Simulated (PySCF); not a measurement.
## Electronic structure of C₃H₉NSi (SMILES C=CC[SiH2]N) in real space

```
atom    x (Å)    y (Å)    z (Å)
   C   2.1707  -0.0343   0.8906
   C   1.1904   0.5449   0.2194
   C   0.4652  -0.0642  -0.9235
  Si  -1.2551  -0.7120  -0.4058
   N  -2.1381   0.6617   0.1438
   H   2.5360  -1.0127   0.6229
   H   2.6542   0.4429   1.7264
   H   0.8505   1.5309   0.5128
   H   1.0447  -0.8902  -1.3341
   H   0.3357   0.6765  -1.7125
   H  -1.0702  -1.7904   0.5793
   H  -1.9945  -1.2102  -1.5670
   H  -3.1011   0.5429   0.4134
   H  -1.6892   1.3136   0.7672
```

Geometry: GFN2-xTB.

The calculation used PBE0/pcSseg-1, SCF density, gas phase, non-relativistic (PySCF).

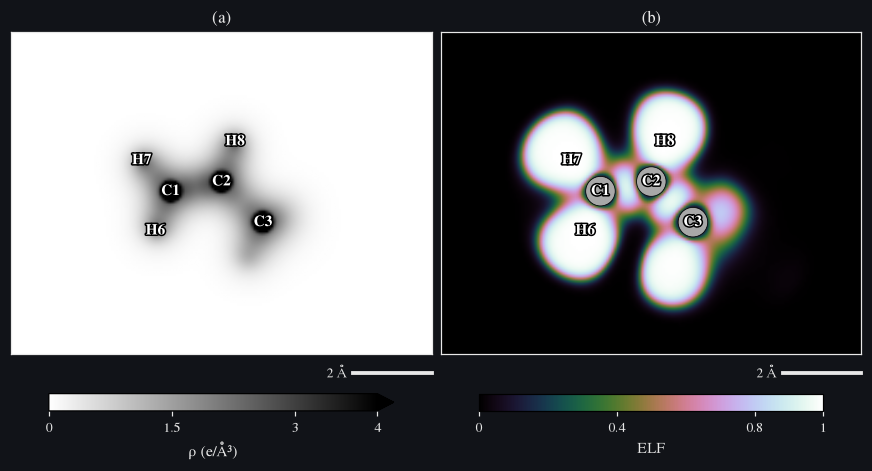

Figure 1. (a) total electron density; (b) electron localisation function on the plane of atoms C3, C2 and H8. Grey discs cover the atomic cores in the ELF map.

**Interpret the plot.**

- The section cuts through C and H sites.
- C–C (1.32 Å): ρ at the midpoint is about 2.3 e/Å³; the ELF peaks at about 0.90 between the atoms (a multiple bond).
- C–C (1.48 Å): ρ is about 1.7 e/Å³ halfway; the ELF peaks at about 0.95 between the atoms; a shared electron pair.
- C–H (1.08 Å): ρ is about 2 e/Å³ halfway; the ELF climbs to about 1 towards the hydrogen, as it does in any bond to H; a covalent bond by its length.

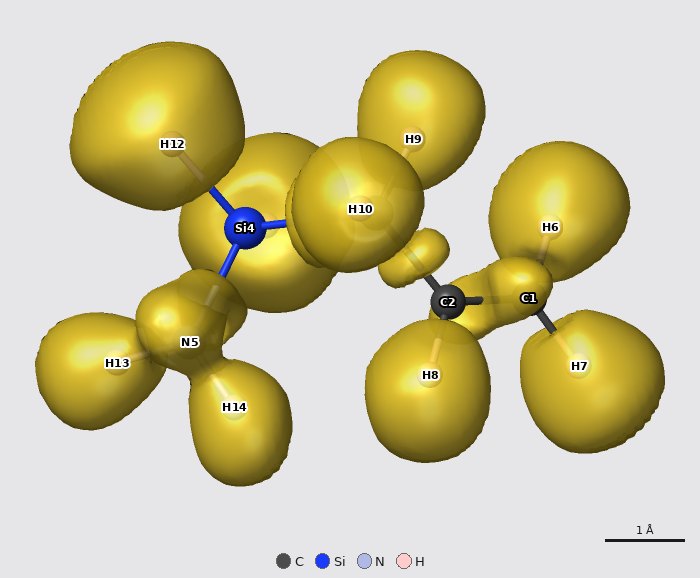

Figure 2. Isosurface of the ELF at 0.8 (yellow), seen across its widest extent. Only the valence region is drawn (cores and ρ < 0.01 e/Å³ removed).

**Identify the bonds, lone pairs and shells in this picture.**

The surface consists of two regions between bonded C–C atoms (shared pairs), one region between bonded C–Si atoms (shared pairs), seven regions around hydrogen nuclei and one joined region spread over several atoms (H, N), in which their bonds and any lone pairs are merged. Profiles from the grid: Si–N (1.72 Å): the ELF peaks at about 0.90 between the atoms, as expected for a shared but strongly polarised pair.

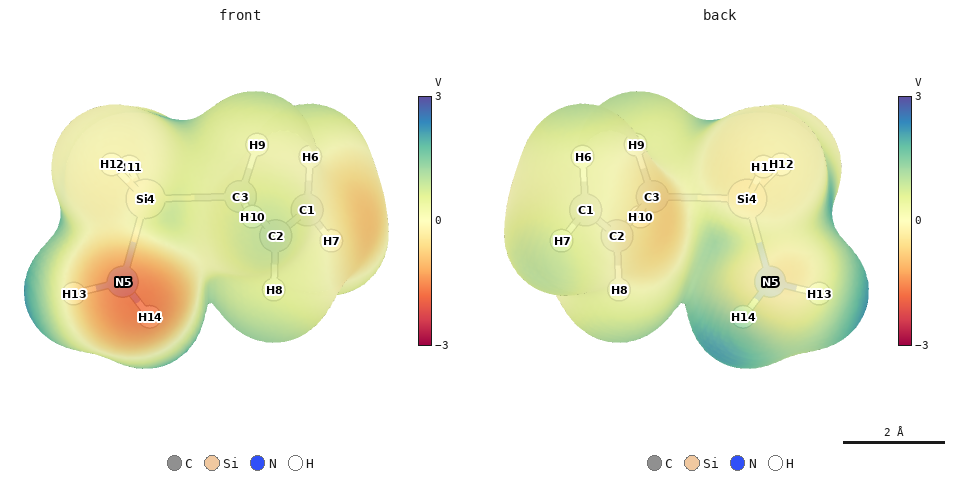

Figure 3. The molecular electrostatic potential painted on the density surface at 0.004 e/bohr³, seen from the front and from behind; the colour scale runs from red (negative) to blue (positive).

**Describe the electrostatic potential map.**

The most negative region (about −1.7 V, or −39 kcal/mol for a unit charge) lies over N5, the most positive (about +2.1 V, or +48 kcal/mol for a unit charge) over H13 and H14. N5 is a likely acceptor of a hydrogen bond.

**What dipole moment does the calculation give?**

Its dipole moment is 0.99 D.

Time and hardware: the PBE0/pcSseg-1 NMR shielding run behind this (14 atoms in its input) needed 65 s on one thread of Intel Xeon at 2.5 GHz, with a peak memory of 0.66 GiB. The host was shared, so the time is rough.
